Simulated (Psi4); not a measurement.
## BSiH₄ClO₂: single-point calculation

BSiH₄ClO₂, SMILES OB(Cl)O[SiH3], computed with MP2/6-31G*, RHF (Psi4 1.11).

The geometry comes from this level: PBE0-D4/def2-TZVP.

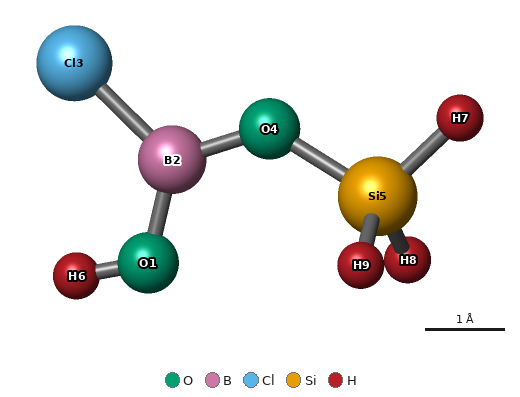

**Figure 1.** The structure as given in the input (ball-and-stick view, seen at a tilt; atoms are numbered from 1 in the order of the input).

### Input (bclh4o2si.dat)
```
memory 1600 mb

molecule geom {
  O     -1.488800     0.491100     0.723100
  B     -0.230000     0.993200     0.686000
  Cl     0.150700     2.510600     1.524900
  O      0.744500     0.354700     0.017900
  Si     0.741000    -1.054400    -0.858000
  H     -2.103900     1.027600     1.228100
  H      2.126200    -1.243000    -1.344100
  H     -0.193300    -0.936400    -2.003700
  H      0.342200    -2.189700     0.008800
  symmetry c1
}

set {
  basis 6-31G*
  scf_type df
  num_frozen_docc 13
  orbital_optimizer_package ooo
}

e, wfn = energy("mp2", return_wfn=True)
print_variables()
```

Machine: 1 thread of Intel Xeon @ 3.00GHz (Skylake/Cascade Lake), 64 GiB of memory available, shared host.

Launched with:
```bash
psi4 -n 1 bclh4o2si.dat bclh4o2si.out
```

### The program's output
```
Psi4 1.11 release

   => Loading Basis Set <=

    Name: 6-31G*
    Role: ORBITAL
    Keyword: BASIS

         ---------------------------------------------------------
                                   SCF
                              RHF Reference
                        1 Threads,   1525 MiB Core
         ---------------------------------------------------------

  ==> Geometry <==

    Molecular point group: c1
    Full point group: C1

    Geometry (in Angstrom), charge = 0, multiplicity = 1:

       Center              X                  Y                   Z               Mass
    ------------   -----------------  -----------------  -----------------  -----------------
         O           -1.595514831342    -0.230776311989     0.299399309040    15.994914619570
         B           -0.336714831342     0.271323688011     0.262299309040    11.009305360000
         CL           0.043985168658     1.788723688011     1.101199309040    34.968852682000
         O            0.637785168658    -0.367176311989    -0.405800690960    15.994914619570
         SI           0.634285168658    -1.776276311989    -1.281700690960    27.976926534650
         H           -2.210614831342     0.305723688011     0.804399309040     1.007825032230
         H            2.019485168658    -1.964876311989    -1.767800690960     1.007825032230
         H           -0.300014831342    -1.658276311989    -2.427400690960     1.007825032230
         H            0.235485168658    -2.911576311989    -0.414900690960     1.007825032230

  Running in c1 symmetry.

  Rotational constants: A =      0.25538  B =      0.05135  C =      0.04341 [cm^-1]
  Rotational constants: A =   7655.98107  B =   1539.28593  C =   1301.25709 [MHz]
  Nuclear repulsion =  265.838890842442993

  Charge       = 0
  Multiplicity = 1
  Electrons    = 56
  Nalpha       = 28
  Nbeta        = 28

  ==> Algorithm <==

  SCF Algorithm Type is DF.
  DIIS enabled.
  MOM disabled.
  Fractional occupation disabled.
  Guess Type is SAD.
  Energy threshold   = 1.00e-08
  Density threshold  = 1.00e-08
  Integral threshold = 1.00e-12

  ==> Primary Basis <==

  Basis Set: 6-31G*
    Blend: 6-31G*
    Number of shells: 42
    Number of basis functions: 91
    Number of Cartesian functions: 91
    Spherical Harmonics?: false
    Max angular momentum: 2

   => Loading Basis Set <=

    Name: (6-31G* AUX)
    Role: JKFIT
    Keyword: DF_BASIS_SCF

  ==> Integral Setup <==

  DFHelper Memory: AOs need 0.041 GiB; user supplied 1.118 GiB.
  SCF_SUBTYPE=INCORE selected. In-core MEM_DF algorithm will be used.
  Using in-core AOs.

  ==> MemDFJK: Density-Fitted J/K Matrices <==

    J tasked:                   Yes
    K tasked:                   Yes
    wK tasked:                   No
    Memory [MiB]:              1144
    Algorithm:                 Core
    Schwarz Cutoff:           1E-12
    Mask sparsity (%):       2.5601
    Fitting Condition:        1E-10

   => Auxiliary Basis Set <=

  Basis Set: (6-31G* AUX)
    Blend: CC-PVDZ-JKFIT
    Number of shells: 180
    Number of basis functions: 603
    Number of Cartesian functions: 603
    Spherical Harmonics?: false
    Max angular momentum: 3

  Minimum eigenvalue in the overlap matrix is 6.9425156256E-03.
  Reciprocal condition number of the overlap matrix is 1.0477547848E-03.
    Using symmetric orthogonalization.

  ==> Pre-Iterations <==

  SCF Guess: Superposition of Atomic Densities via on-the-fly atomic UHF (no occupation information).

   -------------------------
    Irrep   Nso     Nmo
   -------------------------
     A         91      91
   -------------------------
    Total      91      91
   -------------------------

  ==> Iterations <==

                           Total Energy        Delta E     RMS |[F,P]|

   @DF-RHF iter SAD:  -924.33903772753274   -9.24339e+02   0.00000e+00
   @DF-RHF iter   1:  -925.20442334580014   -9.25204e+02   5.88195e-03 ADIIS+DIIS
   @DF-RHF iter   2:  -925.29346670367806   -8.90434e-02   3.50872e-03 EDIIS+DIIS
   @DF-RHF iter   3:  -925.32887665677242   -3.54100e-02   4.04151e-04 ADIIS+DIIS
   @DF-RHF iter   4:  -925.33001289914330   -1.13624e-03   1.06671e-04 ADIIS+DIIS
   @DF-RHF iter   5:  -925.33009223115357   -7.93320e-05   3.71066e-05 DIIS
   @DF-RHF iter   6:  -925.33010101747971   -8.78633e-06   1.19580e-05 DIIS
   @DF-RHF iter   7:  -925.33010208014332   -1.06266e-06   4.01670e-06 DIIS
   @DF-RHF iter   8:  -925.33010223427038   -1.54127e-07   1.23254e-06 DIIS
   @DF-RHF iter   9:  -925.33010224936527   -1.50949e-08   2.60076e-07 DIIS
   @DF-RHF iter  10:  -925.33010224991119   -5.45924e-10   9.95729e-08 DIIS
   @DF-RHF iter  11:  -925.33010224997122   -6.00267e-11   3.22073e-08 DIIS
   @DF-RHF iter  12:  -925.33010224998054   -9.32232e-12   1.35627e-08 DIIS
   @DF-RHF iter  13:  -925.33010224998418   -3.63798e-12   2.63361e-09 Converged
  Energy and wave function converged.

  ==> Post-Iterations <==

    Orbital Energies [Eh]
    ---------------------

    Doubly Occupied:

       1A   -104.814561     2A    -68.804470     3A    -20.603360
       4A    -20.584346     5A    -10.551079     6A     -8.019957
       7A     -8.017725     8A     -8.017497     9A     -7.713045
      10A     -6.158532    11A     -4.265754    12A     -4.264419
      13A     -4.264398    14A     -1.407325    15A     -1.362918
      16A     -1.104698    17A     -0.809524    18A     -0.767693
      19A     -0.655649    20A     -0.647731    21A     -0.615623
      22A     -0.583987    23A     -0.541942    24A     -0.528138
      25A     -0.479257    26A     -0.477068    27A     -0.461838
      28A     -0.460994

    Virtual:

      29A      0.132354    30A      0.181108    31A      0.202414
      32A      0.213275    33A      0.227766    34A      0.269683
      35A      0.289693    36A      0.329763    37A      0.389729
      38A      0.394444    39A      0.420430    40A      0.470490
      41A      0.519935    42A      0.561860    43A      0.596337
      44A      0.658059    45A      0.661446    46A      0.670614
      47A      0.694475    48A      0.791258    49A      0.818757
      50A      0.858671    51A      0.864480    52A      0.881460
      53A      0.978246    54A      1.043908    55A      1.064514
      56A      1.091518    57A      1.136095    58A      1.139807
      59A      1.203181    60A      1.218189    61A      1.262831
      62A      1.309578    63A      1.358229    64A      1.378886
      65A      1.404173    66A      1.413309    67A      1.454601
      68A      1.535620    69A      1.542866    70A      1.597145
      71A      1.622520    72A      1.740553    73A      1.768246
      74A      1.905594    75A      1.974011    76A      2.027382
      77A      2.179354    78A      2.180661    79A      2.413829
      80A      2.500340    81A      2.675370    82A      2.686529
      83A      2.818186    84A      3.064637    85A      3.136045
      86A      3.238302    87A      3.275718    88A      3.818212
      89A      4.263971    90A      4.359267    91A      4.769532

    Final Occupation by Irrep:
              A
    DOCC [    28 ]
    NA   [    28 ]
    NB   [    28 ]

  @DF-RHF Final Energy:  -925.33010224997759

   => Energetics <=

    Nuclear Repulsion Energy =            265.8388908424429928
    One-Electron Energy =               -1808.3709292506507609
    Two-Electron Energy =                 617.2019361582302963
    Total Energy =                       -925.3301022499775854

Computation Completed

Properties will be evaluated at   0.000000,   0.000000,   0.000000 [a0]

Properties computed using the SCF density matrix

 Multipole Moments:

 ------------------------------------------------------------------------------------
     Multipole            Electronic (a.u.)      Nuclear  (a.u.)        Total (a.u.)
 ------------------------------------------------------------------------------------

 L = 1.  Multiply by 2.5417464519 to convert [e a0] to [Debye]
 Dipole X            :         -0.5943181            0.0503979           -0.5439202
 Dipole Y            :          7.4049481           -7.7773067           -0.3723586
 Dipole Z            :          4.7742235           -4.8544016           -0.0801781
 Magnitude           :                                                    0.6640246

 ------------------------------------------------------------------------------------

	total time  =          2 seconds =       0.03 minutes

  //>>>>>>>>>>>>>>>>>>>>>>>>>>>>>>>>>>>//
  //               DFMP2               //
  //<<<<<<<<<<<<<<<<<<<<<<<<<<<<<<<<<<<//

   => Loading Basis Set <=

    Name: (6-31G* AUX)
    Role: RIFIT
    Keyword: DF_BASIS_MP2

	 --------------------------------------------------------
	                          DF-MP2
	      2nd-Order Density-Fitted Moller-Plesset Theory
	              RMP2 Wavefunction,   1 Threads

	 --------------------------------------------------------

   => Auxiliary Basis Set <=

  Basis Set: (6-31G* AUX)
    Blend: CC-PVDZ-RI
    Number of shells: 126
    Number of basis functions: 376
    Number of Cartesian functions: 438
    Spherical Harmonics?: true
    Max angular momentum: 3

	 --------------------------------------------------------
	                 NBF =    91, NAUX =   376
	 --------------------------------------------------------
	   CLASS    FOCC     OCC    AOCC    AVIR     VIR    FVIR
	   PAIRS      13      28      15      63      63       0
	 --------------------------------------------------------

	-----------------------------------------------------------
	 ==================> DF-MP2 Energies <====================
	-----------------------------------------------------------
	 Reference Energy          =    -925.3301022499775854 [Eh]
	 Singles Energy            =      -0.0000000000000000 [Eh]
	 Same-Spin Energy          =      -0.1661214738530642 [Eh]
	 Opposite-Spin Energy      =      -0.4687613732590564 [Eh]
	 Correlation Energy        =      -0.6348828471121206 [Eh]
	 Total Energy              =    -925.9649850970896523 [Eh]
	-----------------------------------------------------------
	 ================> DF-SCS-MP2 Energies <==================
	-----------------------------------------------------------
	 SCS Same-Spin Scale       =       0.3333333333333333 [-]
	 SCS Opposite-Spin Scale   =       1.2000000000000000 [-]
	 SCS Same-Spin Energy      =      -0.0553738246176881 [Eh]
	 SCS Opposite-Spin Energy  =      -0.5625136479108677 [Eh]
	 SCS Correlation Energy    =      -0.6178874725285557 [Eh]
	 SCS Total Energy          =    -925.9479897225061222 [Eh]
	-----------------------------------------------------------

	total time  =          0 seconds =       0.00 minutes

  Variable Map:
  ----------------------------------------------------------------------------
  "CURRENT CORRELATION ENERGY"           =>      -0.634882847112
  "CURRENT ENERGY"                       =>    -925.964985097090
  "CURRENT REFERENCE ENERGY"             =>    -925.330102249978
  "CUSTOM SCS-MP2 CORRELATION ENERGY"    =>      -0.617887472529
  "CUSTOM SCS-MP2 TOTAL ENERGY"          =>    -925.947989722506
  "HF KINETIC ENERGY"                    =>     924.593187789886
  "HF POTENTIAL ENERGY"                  =>   -1849.923290039864
  "HF TOTAL ENERGY"                      =>    -925.330102249978
  "HF VIRIAL RATIO"                      =>       2.000797014806
  "MP2 CORRELATION ENERGY"               =>      -0.634882847112
  "MP2 DOUBLES ENERGY"                   =>      -0.634882847112
  "MP2 OPPOSITE-SPIN CORRELATION ENERGY" =>      -0.468761373259
  "MP2 SAME-SPIN CORRELATION ENERGY"     =>      -0.166121473853
  "MP2 SINGLES ENERGY"                   =>      -0.000000000000
  "MP2 TOTAL ENERGY"                     =>    -925.964985097090
  "NUCLEAR REPULSION ENERGY"             =>     265.838890842443
  "ONE-ELECTRON ENERGY"                  =>   -1808.370929250651
  "SCF ITERATION ENERGY"                 =>    -925.330102249978
  "SCF ITERATIONS"                       =>      13.000000000000
  "SCF TOTAL ENERGY"                     =>    -925.330102249978
  "SCS-MP2 CORRELATION ENERGY"           =>      -0.617887472529
  "SCS-MP2 TOTAL ENERGY"                 =>    -925.947989722506
  "TWO-ELECTRON ENERGY"                  =>     617.201936158230

  Array Variable Map:
  ----------------------------------------------------------------------------
  "CURRENT DIPOLE"                       =>      -0.543920187342 ... -0.080178136264 1 by 3
  "SCF DIPOLE"                           =>      -0.543920187342 ... -0.080178136264 1 by 3
  "SCF TOTAL ENERGIES"                   =>    -925.330102249978 ... -925.330102249978 1 by 1

    Psi4 run time: 0:00:01.47
```

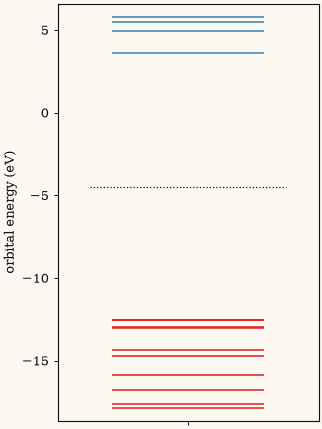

**Figure 2.** Orbital energies near the frontier (SCF reference); the dotted line parts filled from empty levels, and levels within 0.02 eV of each other stand side by side. Highest filled −12.54 eV, lowest empty 3.60 eV, 16.14 eV apart.

### Results in brief

| quantity | value |
| --- | --- |
| outcome | converged |
| total energy | −925.964985 hartree |
| SCF energy | −925.330102 hartree |
| MP2 energy | −925.964985 hartree |
| correlation energy | −0.634883 hartree |
| basis functions | 91 |
| HOMO of the SCF reference | −12.54 eV |
| LUMO of the SCF reference | 3.60 eV |
| wall time | 2.8 s |
| peak memory | 0.22 GiB |
